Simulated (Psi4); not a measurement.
SiNH$_{4}$F: frequency calculation (part 1 of 3)

SiNH$_{4}$F, SMILES N[SiH2]F, computed with HF/pcseg-2, RHF (Psi4 1.11).

The geometry comes from this level: PBE0-D4/def2-TZVP (4 decimals).

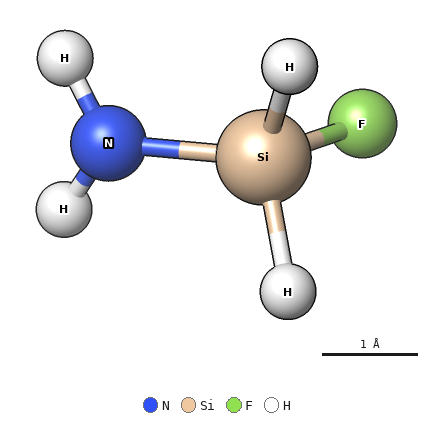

**Figure 1.** The structure (ball-and-stick view, seen at a tilt). Bond lengths as drawn: F–Si 1.60 Å, H–N 1.01 Å, H–Si 1.48 Å and N–Si 1.70 Å.

**Results in brief**

| quantity | value |
| --- | --- |
| outcome | converged |
| total energy | −445.332416 hartree |
| basis functions | 169 |
| HOMO | −11.84 eV |
| LUMO | 2.56 eV |
| zero-point energy | 0.049185 hartree |
| dipole moment | 1.96 D |
| wavenumbers, lowest and highest | 336 and 3729 cm⁻¹ |
| hardware | 1 thread of Intel Xeon @ 2.90GHz (Ice Lake), 16 GiB of memory available, shared host |
| wall time | 3.9 min |
| peak memory | 0.56 GiB |

**Notes**

Settings chosen away from the usual ones: diis_max_vecs set to 3; puream set to false. The record of the run, not the program, notes: frequencies away from a stationary point.

**Input (calc.py)**
```python
import psi4
from rdkit import Chem

psi4.set_memory('1600 MB')
psi4.set_num_threads(1)
psi4.core.set_output_file('fh4nsi.out', False)

rd = Chem.SDMolSupplier('fh4nsi.sdf', removeHs=False, sanitize=False)[0]
xyz = rd.GetConformer().GetPositions()
atoms = '\n'.join(f'{a.GetSymbol()} {x:.4f} {y:.4f} {z:.4f}' for a, (x, y, z) in zip(rd.GetAtoms(), xyz))
geom = psi4.geometry('0 1\n' + atoms + '')

psi4.set_options(dict(reference='rhf', scf_type='df', diis_max_vecs=3, puream=False, rotational_symmetry_number=1))

result = psi4.frequency("hf/pcseg-2")
print(f'total energy {result:.8f} hartree = {result * 27.211386:.5f} eV')
for k in ('ZPVE', 'ENTHALPY', 'GIBBS FREE ENERGY'):
    print(f'{k}: {psi4.variable(k):.8f} Eh')
```

**File fh4nsi.sdf**
```

     RDKit          3D

  7  6  0  0  0  0  0  0  0  0999 V2000
   -0.7615    0.3390   -0.6252 N   0  0  0  0  0  0  0  0  0  0  0  0
    0.5311   -0.1157    0.3734 Si  0  0  0  0  0  4  0  0  0  0  0  0
    0.5151   -1.6539    0.8298 F   0  0  0  0  0  0  0  0  0  0  0  0
   -0.7866    0.1051   -1.6036 H   0  0  0  0  0  0  0  0  0  0  0  0
   -1.6822    0.5135   -0.2584 H   0  0  0  0  0  0  0  0  0  0  0  0
    0.4559    0.6762    1.6207 H   0  0  0  0  0  0  0  0  0  0  0  0
    1.7894    0.0680   -0.3823 H   0  0  0  0  0  0  0  0  0  0  0  0
  2  1  1  0
  3  2  1  0
  4  1  1  0
  5  1  1  0
  6  2  1  0
  7  2  1  0
M  END
$$$$
```

Command:
```bash
python calc.py
```

**What the program printed**
```
gradient() will perform analytic gradient computation.

   => Loading Basis Set <=

    Name: PCSEG-2
    Role: ORBITAL
    Keyword: BASIS

         ---------------------------------------------------------
                                   SCF
                              RHF Reference
                        1 Threads,   1525 MiB Core
         ---------------------------------------------------------

  ==> Geometry <==

    Molecular point group: c1
    Full point group: C1

    Geometry (in Angstrom), charge = 0, multiplicity = 1:

       Center              X                  Y                   Z               Mass
    ------------   -----------------  -----------------  -----------------  -----------------
         N           -0.973099693461     0.777978824204    -0.884057628372    14.003074004430
         SI           0.319500306539     0.323278824204     0.114542371628    27.976926534650
         F            0.303500306539    -1.214921175796     0.570942371628    18.998403162730
         H           -0.998199693461     0.544078824204    -1.862457628372     1.007825032230
         H           -1.893799693461     0.952478824204    -0.517257628372     1.007825032230
         H            0.244300306539     1.115178824204     1.361842371628     1.007825032230
         H            1.577800306539     0.506978824204    -0.641157628372     1.007825032230

  Running in c1 symmetry.

  Rotational constants: A =      0.79383  B =      0.22768  C =      0.19541 [cm^-1]
  Rotational constants: A =  23798.33053  B =   6825.59954  C =   5858.17167 [MHz]
  Nuclear repulsion =  118.587946664010346

  Charge       = 0
  Multiplicity = 1
  Electrons    = 34
  Nalpha       = 17
  Nbeta        = 17

  ==> Algorithm <==

  SCF Algorithm Type is DF.
  DIIS enabled.
  MOM disabled.
  Fractional occupation disabled.
  Guess Type is SAD.
  Energy threshold   = 1.00e-08
  Density threshold  = 1.00e-08
  Integral threshold = 1.00e-12

  ==> Primary Basis <==

  Basis Set: PCSEG-2
    Blend: PCSEG-2
    Number of shells: 56
    Number of basis functions: 169
    Number of Cartesian functions: 169
    Spherical Harmonics?: false
    Max angular momentum: 3

   => Loading Basis Set <=

    Name: (PCSEG-2 AUX)
    Role: JKFIT
    Keyword: DF_BASIS_SCF

  ==> Integral Setup <==

  DFHelper Memory: AOs need 0.100 GiB; user supplied 1.118 GiB.
  SCF_SUBTYPE=INCORE selected. In-core MEM_DF algorithm will be used.
  Using in-core AOs.

  ==> MemDFJK: Density-Fitted J/K Matrices <==

    J tasked:                   Yes
    K tasked:                   Yes
    wK tasked:                   No
    Memory [MiB]:              1144
    Algorithm:                 Core
    Schwarz Cutoff:           1E-12
    Mask sparsity (%):       1.1904
    Fitting Condition:        1E-10

   => Auxiliary Basis Set <=

  Basis Set: (PCSEG-2 AUX)
    Blend: DEF2-UNIVERSAL-JKFIT
    Number of shells: 112
    Number of basis functions: 421
    Number of Cartesian functions: 421
    Spherical Harmonics?: false
    Max angular momentum: 4

  Minimum eigenvalue in the overlap matrix is 4.9235012796E-04.
  Reciprocal condition number of the overlap matrix is 4.8961450596E-05.
    Using symmetric orthogonalization.

  ==> Pre-Iterations <==

  SCF Guess: Superposition of Atomic Densities via on-the-fly atomic UHF (no occupation information).

   -------------------------
    Irrep   Nso     Nmo
   -------------------------
     A        169     169
   -------------------------
    Total     169     169
   -------------------------

  ==> Iterations <==

                           Total Energy        Delta E     RMS |[F,P]|

   @DF-RHF iter SAD:  -444.49311147660984   -4.44493e+02   0.00000e+00
   @DF-RHF iter   1:  -445.20817524510278   -7.15064e-01   3.22737e-03 DIIS/ADIIS
   @DF-RHF iter   2:  -445.29662398247160   -8.84487e-02   1.89028e-03 DIIS/ADIIS
   @DF-RHF iter   3:  -445.33146728737523   -3.48433e-02   1.92668e-04 DIIS/ADIIS
   @DF-RHF iter   4:  -445.33237510526129   -9.07818e-04   4.25292e-05 DIIS
   @DF-RHF iter   5:  -445.33241011733600   -3.50121e-05   2.03361e-05 DIIS
   @DF-RHF iter   6:  -445.33241508122040   -4.96388e-06   6.26298e-06 DIIS
   @DF-RHF iter   7:  -445.33241571660994   -6.35390e-07   2.65952e-06 DIIS
   @DF-RHF iter   8:  -445.33241580505762   -8.84477e-08   9.53622e-07 DIIS
   @DF-RHF iter   9:  -445.33241582398000   -1.89224e-08   4.26982e-07 DIIS
   @DF-RHF iter  10:  -445.33241582742397   -3.44397e-09   2.03536e-07 DIIS
   @DF-RHF iter  11:  -445.33241582826918   -8.45205e-10   8.20945e-08 DIIS
   @DF-RHF iter  12:  -445.33241582837616   -1.06979e-10   4.03794e-08 DIIS
   @DF-RHF iter  13:  -445.33241582840077   -2.46132e-11   1.61922e-08 DIIS
   @DF-RHF iter  14:  -445.33241582840674   -5.96856e-12   7.93763e-09 DIIS
  Energy and wave function converged.

  ==> Post-Iterations <==

    Orbital Energies [Eh]
    ---------------------

    Doubly Occupied:

       1A    -68.764106     2A    -26.266681     3A    -15.547457
       4A     -6.143794     5A     -4.251978     6A     -4.251551
       7A     -4.251399     8A     -1.571771     9A     -1.151828
      10A     -0.762521    11A     -0.680706    12A     -0.658352
      13A     -0.652586    14A     -0.651507    15A     -0.537228
      16A     -0.478931    17A     -0.435078

    Virtual:

      18A      0.094088    19A      0.133565    20A      0.137859
      21A      0.149091    22A      0.158648    23A      0.189191
      24A      0.212770    25A      0.333945    26A      0.339703
      27A      0.342121    28A      0.387624    29A      0.392208
      30A      0.446001    31A      0.464178    32A      0.496478
      33A      0.530578    34A      0.548427    35A      0.585142
      36A      0.616203    37A      0.665184    38A      0.720584
      39A      0.772113    40A      0.789263    41A      0.829478
      42A      0.915361    43A      0.928359    44A      0.989754
      45A      1.054043    46A      1.079929    47A      1.080603
      48A      1.088659    49A      1.159488    50A      1.170348
      51A      1.218399    52A      1.249242    53A      1.279017
      54A      1.284743    55A      1.342242    56A      1.361576
      57A      1.380049    58A      1.400976    59A      1.460408
      60A      1.560140    61A      1.668615    62A      1.705396
      63A      1.745307    64A      1.760758    65A      1.811005
      66A      1.817156    67A      1.870343    68A      1.930385
      69A      2.018749    70A      2.029618    71A      2.058447
      72A      2.098274    73A      2.126397    74A      2.174485
      75A      2.214565    76A      2.312479    77A      2.445365
      78A      2.459892    79A      2.662605    80A      2.687541
      81A      2.712979    82A      2.742532    83A      2.803972
      84A      2.907622    85A      2.956553    86A      3.227916
      87A      3.229824    88A      3.309196    89A      3.407106
      90A      3.486959    91A      3.551708    92A      3.621427
      93A      3.640938    94A      3.668478    95A      3.781292
      96A      3.828441    97A      3.896092    98A      3.953206
      99A      3.987574   100A      4.016745   101A      4.064342
     102A      4.156199   103A      4.177507   104A      4.209403
     105A      4.232217   106A      4.266678   107A      4.284368
     108A      4.340158   109A      4.423687   110A      4.441928
     111A      4.449897   112A      4.502402   113A      4.552595
     114A      4.614139   115A      4.694429   116A      4.695120
     117A      4.739104   118A      4.758897   119A      4.775770
     120A      4.805264   121A      4.820807   122A      4.825246
     123A      4.840599   124A      4.881731   125A      4.881748
     126A      4.903231   127A      4.997309   128A      5.022017
     129A      5.056782   130A      5.072416   131A      5.094597
     132A      5.110075   133A      5.147528   134A      5.167275
     135A      5.175375   136A      5.215042   137A      5.249838
     138A      5.396493   139A      5.447813   140A      5.511300
     141A      5.627589   142A      5.684041   143A      5.850697
     144A      5.896452   145A      6.101003   146A      6.117702
     147A      6.176191   148A      6.227107   149A      6.336305
     150A      6.503435   151A      6.616828   152A      6.765147
     153A      6.936688   154A      6.980237   155A      7.039050
     156A      7.056870   157A      7.539346   158A      7.840803
     159A      8.155804   160A      8.166992   161A      8.437671
     162A      8.548292   163A      8.553781   164A      9.995855
     165A     13.148220   166A     18.272538   167A     31.195988
     168A     49.293130   169A     58.947540

    Final Occupation by Irrep:
              A
    DOCC [    17 ]
    NA   [    17 ]
    NB   [    17 ]

  @DF-RHF Final Energy:  -445.33241582840674

   => Energetics <=

    Nuclear Repulsion Energy =            118.5879466640103459
    One-Electron Energy =                -853.7257764018913804
    Two-Electron Energy =                 289.8054139094742823
    Total Energy =                       -445.3324158284067380

Computation Completed

Properties will be evaluated at   0.000000,   0.000000,   0.000000 [a0]

Properties computed using the SCF density matrix

 Multipole Moments:

 ------------------------------------------------------------------------------------
     Multipole            Electronic (a.u.)      Nuclear  (a.u.)        Total (a.u.)
 ------------------------------------------------------------------------------------

 L = 1.  Multiply by 2.5417464519 to convert [e a0] to [Debye]
 Dipole X            :          0.8415622           -1.2795139           -0.4379517
 Dipole Y            :         -3.6109063            4.0745897            0.4636835
 Dipole Z            :          1.6563468           -2.0888265           -0.4324796
 Magnitude           :                                                    0.7706119

 ------------------------------------------------------------------------------------

	total time  =          2 seconds =       0.03 minutes

         ------------------------------------------------------------
                                   SCF GRAD
         ------------------------------------------------------------

  ==> Geometry <==

    Molecular point group: c1
    Full point group: C1

    Geometry (in Angstrom), charge = 0, multiplicity = 1:

       Center              X                  Y                   Z               Mass
    ------------   -----------------  -----------------  -----------------  -----------------
         N           -0.973099693461     0.777978824204    -0.884057628372    14.003074004430
         SI           0.319500306539     0.323278824204     0.114542371628    27.976926534650
         F            0.303500306539    -1.214921175796     0.570942371628    18.998403162730
         H           -0.998199693461     0.544078824204    -1.862457628372     1.007825032230
         H           -1.893799693461     0.952478824204    -0.517257628372     1.007825032230
         H            0.244300306539     1.115178824204     1.361842371628     1.007825032230
         H            1.577800306539     0.506978824204    -0.641157628372     1.007825032230

  Nuclear repulsion =  118.587946664010346

  ==> Basis Set <==

  Basis Set: PCSEG-2
    Blend: PCSEG-2
    Number of shells: 56
    Number of basis functions: 169
    Number of Cartesian functions: 169
    Spherical Harmonics?: false
    Max angular momentum: 3

  ==> DFJKGrad: Density-Fitted SCF Gradients <==

    Gradient:                    1
    J tasked:                  Yes
    K tasked:                  Yes
    wK tasked:                  No
    Integrals threads:           1
    Memory [MiB]:             1144
    Schwarz Cutoff:          1E-12
    Fitting Condition:       1E-10

   => Auxiliary Basis Set <=

  Basis Set: (PCSEG-2 AUX)
    Blend: DEF2-UNIVERSAL-JKFIT
    Number of shells: 112
    Number of basis functions: 421
    Number of Cartesian functions: 421
    Spherical Harmonics?: false
    Max angular momentum: 4

  -Total Gradient:
     Atom            X                  Y                   Z
    ------   -----------------  -----------------  -----------------
       1        0.008333227709     0.003827844869     0.004354071577
       2       -0.001140696487     0.009383541973    -0.003660406907
       3        0.000693352422    -0.016218256107     0.005386817579
       4        0.000456781462    -0.003185204069    -0.012169349552
       5       -0.011231033031     0.002135841701     0.005349585844
       6       -0.000911814164     0.003113983783     0.003924117945
       7        0.003800182090     0.000942247844    -0.003184836488

	total time  =          1 seconds =       0.02 minutes

  Based on options and gradient (rms=6.43E-03), recommend projecting translations and projecting rotations.
hessian() will perform analytic frequency computation.

   => Loading Basis Set <=

    Name: PCSEG-2
    Role: ORBITAL
    Keyword: BASIS

         ---------------------------------------------------------
                                   SCF
                              RHF Reference
                        1 Threads,   1525 MiB Core
         ---------------------------------------------------------

  ==> Geometry <==

    Molecular point group: c1
    Full point group: C1

    Geometry (in Angstrom), charge = 0, multiplicity = 1:

       Center              X                  Y                   Z               Mass
    ------------   -----------------  -----------------  -----------------  -----------------
         N           -0.973099693461     0.777978824204    -0.884057628372    14.003074004430
         SI           0.319500306539     0.323278824204     0.114542371628    27.976926534650
         F            0.303500306539    -1.214921175796     0.570942371628    18.998403162730
         H           -0.998199693461     0.544078824204    -1.862457628372     1.007825032230
         H           -1.893799693461     0.952478824204    -0.517257628372     1.007825032230
         H            0.244300306539     1.115178824204     1.361842371628     1.007825032230
         H            1.577800306539     0.506978824204    -0.641157628372     1.007825032230

  Running in c1 symmetry.

  Rotational constants: A =      0.79383  B =      0.22768  C =      0.19541 [cm^-1]
  Rotational constants: A =  23798.33053  B =   6825.59954  C =   5858.17167 [MHz]
  Nuclear repulsion =  118.587946664010346

  Charge       = 0
  Multiplicity = 1
  Electrons    = 34
  Nalpha       = 17
  Nbeta        = 17

  ==> Algorithm <==

  SCF Algorithm Type is DF.
  DIIS enabled.
  MOM disabled.
  Fractional occupation disabled.
  Guess Type is SAD.
  Energy threshold   = 1.00e-08
  Density threshold  = 1.00e-08
  Integral threshold = 1.00e-12

  ==> Primary Basis <==

  Basis Set: PCSEG-2
    Blend: PCSEG-2
    Number of shells: 56
    Number of basis functions: 169
    Number of Cartesian functions: 169
    Spherical Harmonics?: false
    Max angular momentum: 3

   => Loading Basis Set <=

    Name: (PCSEG-2 AUX)
    Role: JKFIT
    Keyword: DF_BASIS_SCF

  ==> Integral Setup <==

  DFHelper Memory: AOs need 0.100 GiB; user supplied 1.118 GiB.
  SCF_SUBTYPE=INCORE selected. In-core MEM_DF algorithm will be used.
  Using in-core AOs.

  ==> MemDFJK: Density-Fitted J/K Matrices <==
```
